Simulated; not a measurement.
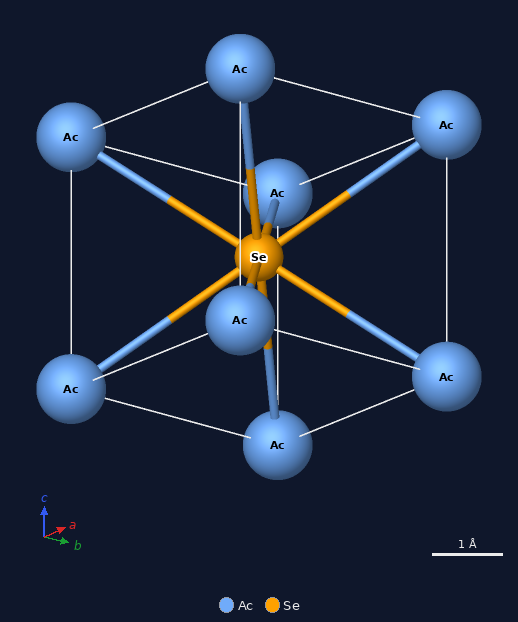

Fig. 1: The input geometry (ball-and-stick view of the cell of the calculation, seen at an oblique angle). Near neighbours in the crystal (not all of them lie inside the picture): Ac has 8 Se at 3.34 Å; Se has 8 Ac at 3.34 Å.

## Run report: AcSe, single-point calculation

- system: AcSe (2 atoms in the cell)
- method: DFT PBE, scalar-relativistic, plane waves, PAW, no spin polarisation

The structure was built on a prototype by a generator; it need not be a known phase.

## Input file
```yaml
crystal:
  lattice:
    - [3.851421228, 0.0, 0.0]
    - [0.0, 3.851421228, 0.0]
    - [0.0, 0.0, 3.851421228]
  atoms:
    - { symbol: Ac, position: [0.0, 0.0, 0.0] }
    - { symbol: Se, position: [0.5, 0.5, 0.5] }
basis:
  ecutwfc: 600
  ecutrho_ratio: 5
kpoints:
  mp_grid: { grid: [6, 6, 6] }
hamiltonian:
  xc: pbe
scf:
  occupations: { method: gaussian, width: 0.1 }
output:
  forces: true
  stress: true
  eigenvalues: true
```

Run on 2 threads of Arm Neoverse V2, 24 GiB of memory available, shared host.

Run as:
```bash
dft run input.yaml --threads 2 --pin off --max-ram 5632MiB --backend cpu --events-out ev --progress --plain --runs-dir out
```

## Log
```
Engine: dft, aarch64-unknown-linux-gnu
Pseudopotentials: kind: paw
Pseudopotential: Ac, paw, valence charge 21, recommended cutoff 590 eV (normal), Ac.paw
Pseudopotential: Se, paw, valence charge 16, recommended cutoff 420 eV (normal), Se.paw
Functional definition: PBE
  parameter kappa = 0.804
  parameter beta = 0.06672455060314922
  exchange = pbe_x(kappa = kappa, mu = beta*pi^2/3)
  correlation = pbe_c(beta = beta)
Crystal: 2 atoms, lattice volume = 57.130 Å³
Basis set: ecut = 600 eV, 1935 PW (Γ), exchange–correlation on 72×72×72 points (8 copies of the dense FFT grid, shifted against one another)
Bands: 23, of which v1, the nominal top of the filled ones, is band 19 counted from 1 (18 counted from 0)
Symmetry: 48 space group operations
Space group: Pm-3m (ITA 221), of the structure as read, at distance tolerance 3.9e-5 Å
k-points: 20 of 216
Non-local potential: Ac, projectors of the file, l = 0: 3, l = 1: 3, l = 2: 3, l = 3: 3
Non-local potential: Se, projectors of the file, l = 0: 2, l = 1: 2, l = 2: 3, l = 3: 1
PAW form: soft (Blöchl's): semilocal exchange-correlation on the pseudo side does not see the compensation charge
PAW one-centre angular grid: Ac, 590 points (default); XC on 64 Gauss nodes
PAW one-centre angular grid: Se, 590 points (default); XC on 64 Gauss nodes
Initial density: superposition of atomic densities (chi_scale 0.1, normalization cell, long waves kept (reshape's long-wave potential 0.00 eV rms))
Initial wavefunctions: pseudopotential atomic-orbital guess
Functional: x = pbe(κ = 0.804, μ = 0.2195149727645171), c = pbe(β = 0.06672455060314922)
SCF iter   1: F=—  HF=-21509.844415 eV  |F-HF|=—  |Δ(HF+E_count)|=         —  Δρ=8.12e-2  dr2=8.87e0  ethr=3.10e-3  ⟨swp⟩=9.5  Hψ=2660  notcnv=0
preconditioner: auto → Resta (q_TF=auto, 2.538 Å⁻¹)  ε∞=3.9  [insulator: Δε(μ)=0.100 eV  Ē_g=11.161 eV  σ=0.100 eV  W_gap=0.52  n_scr=18 (ndim 8)  ℏωp=19.0 eV  f_vac=0.000  D(μ)=2.16/eV (n_scr^D=18)  ε∞_Penn≈3.9]
SCF iter   2: F=—  HF=-21507.273502 eV  |F-HF|=—  |Δ(HF+E_count)|=    2.57e0  Δρ=2.78e-2  dr2=6.78e-1  ethr=3.10e-3  ⟨swp⟩=4.2  Hψ=1123  notcnv=0  defer=4
SCF iter   3: F=—  HF=-21506.941489 eV  |F-HF|=—  |Δ(HF+E_count)|=   3.32e-1  Δρ=1.27e-2  dr2=6.86e-2  ethr=1.83e-3  ⟨swp⟩=3.5  Hψ=1035  notcnv=0  defer=4
SCF iter   4: F=—  HF=-21506.911388 eV  |F-HF|=—  |Δ(HF+E_count)|=   3.01e-2  Δρ=4.36e-3  dr2=5.66e-3  ethr=1.85e-4  ⟨swp⟩=3.0  Hψ=714  notcnv=0  defer=4
SCF iter   5: F=—  HF=-21506.910425 eV  |F-HF|=—  |Δ(HF+E_count)|=   9.63e-4  Δρ=5.73e-4  dr2=2.00e-4  ethr=1.53e-5  ⟨swp⟩=2.5  Hψ=751  notcnv=0  defer=4
SCF iter   6: F=—  HF=-21506.910458 eV  |F-HF|=—  |Δ(HF+E_count)|=   3.29e-5  Δρ=1.09e-4  dr2=6.39e-6  ethr=5.40e-7  ⟨swp⟩=2.8  Hψ=748  notcnv=0  defer=4
SCF iter   7: F=—  HF=-21506.910443 eV  |F-HF|=—  |Δ(HF+E_count)|=   1.47e-5  Δρ=1.65e-5  dr2=2.75e-7  ethr=1.73e-8  ⟨swp⟩=2.0  Hψ=733  notcnv=0  defer=4
SCF iter   8: F=-21506.910443 eV  HF=-21506.910443 eV  |F-HF|=3.53e-9  |Δ(HF+E_count)|=   2.03e-8  Δρ=3.72e-6  dr2=8.44e-9  ethr=2.70e-10  ⟨swp⟩=10.0  Hψ=2645  notcnv=0
SCF 1 converged in 8 iterations: F = -21506.910443 eV  dr2 = 8.44e-9
  greatest PAW one-centre occupation: 1.000 electrons in one spin orbital (limit 2), on the Se atom at site 1 (counted from 0), in its partial waves of l = 2
SCF converged after 8 iterations
Free energy (F): -21506.910443 eV
Harris-Foulkes:  -21506.910443 eV  (|F-HF|=3.53e-9)
Internal energy: -21506.904378 eV  (E = F + TS)
E sigma→0 (E₀):  -21506.907410 eV
Entropy (-TS):   -0.006065 eV (-3.033 meV/atom)
Fermi energy:    14.875960 eV
--- Per-component energies (eV) ---
  E_band       = -902.208623
  E_kinetic    = 516.983620
  E_local      = -5223.488401  (includes V_loc(G=0)·N_el)
  E_nonlocal   = 34.785345
  E_hartree    = 2155.375731
  E_xc         = -723.654698
  E_vxc        = -322.906857  (∫ρ·V_xc dr)
  E_paw        = -13562.582296  (= ΣΔE_a)
  E_vpaw       = -218.331420  (= ΣTr[D̂ρ^β])
  E_aug_tail   = 0.000653  (compensation charges beyond the density's cutoff)
  E_ewald      = -4704.324331
  E_smearing   = -0.006065  (= −TS)
  E_closure    = 0.000000  (closes the sum)
  Σ components = -21506.910443   (vs F -21506.910443, Δ=0.00e0)
--- Forces (eV/Å), atoms counted from 1 ---
  atom   1  Ac    -0.00000000     0.00000000    -0.00000000
  atom   2  Se     0.00000000     0.00000000    -0.00000000
  max |Σ_I F_I| component: 3.55e-30 eV/Å
--- Stress (GPa, compression-positive) ---
        0.036042       0.000000       0.000000
       -0.000000       0.036042       0.000000
        0.000000       0.000000       0.036042
  P = ⅓ Tr σ = 0.0360 GPa (0.360 kbar)
--- Band table (eV; the first three rows and the last of 20) ---
  k-point 0: bands = ["-60.2627", "-60.2627", "-60.2627", "-60.2430", "-60.2430", "-33.4873", "-33.4873", "-33.4873", "-33.4843", "-33.4843", "-21.0967", "-0.5085", "-0.5085", "-0.5085", "0.6872", "12.4171", "12.4171", "12.4171", "13.3579", "13.3579", "15.1302", "18.8438", "18.8438"]
  k-point 1: bands = ["-60.2628", "-60.2628", "-60.2627", "-60.2430", "-60.2429", "-33.4873", "-33.4873", "-33.4873", "-33.4843", "-33.4841", "-21.0839", "-1.0512", "-0.4753", "-0.4753", "1.1772", "11.0094", "12.2382", "12.2382", "13.5439", "14.3861", "16.4956", "18.3493", "18.3973"]
  k-point 2: bands = ["-60.2628", "-60.2628", "-60.2627", "-60.2430", "-60.2426", "-33.4874", "-33.4874", "-33.4873", "-33.4843", "-33.4839", "-21.0582", "-1.7373", "-0.4075", "-0.4075", "1.8134", "9.4549", "11.8796", "11.8796", "14.0302", "16.5223", "17.3117", "18.4221", "18.4221"]
  k-point 19: bands = ["-60.2629", "-60.2629", "-60.2629", "-60.2422", "-60.2422", "-33.4875", "-33.4875", "-33.4875", "-33.4835", "-33.4835", "-20.9486", "-1.1900", "-1.1900", "-1.1900", "1.6751", "9.3172", "9.3172", "9.3172", "18.6987", "18.6987", "18.6987", "19.7157", "20.0216"]
```

## Summary

```json
{"quantity": "outcome", "value": "converged"}
{"quantity": "space group (tolerance 0.01 Å)", "value": "Pm-3m (221)"}
{"quantity": "electrons treated", "value": "37"}
{"quantity": "free energy", "value": "−21506.9104 eV"}
{"quantity": "Fermi energy", "value": "14.876 eV"}
{"quantity": "gap on the k-point mesh", "value": "none (metallic)"}
{"quantity": "pressure", "value": "0.04 GPa"}
{"quantity": "largest force (length of the vector)", "value": "under 0.001 eV/Å"}
{"quantity": "wall time", "value": "1.6 s (CPU time 3 s)"}
{"quantity": "peak memory", "value": "0.44 GiB"}
```

## Remarks

Spin–orbit coupling is left out, which matters for Ac.
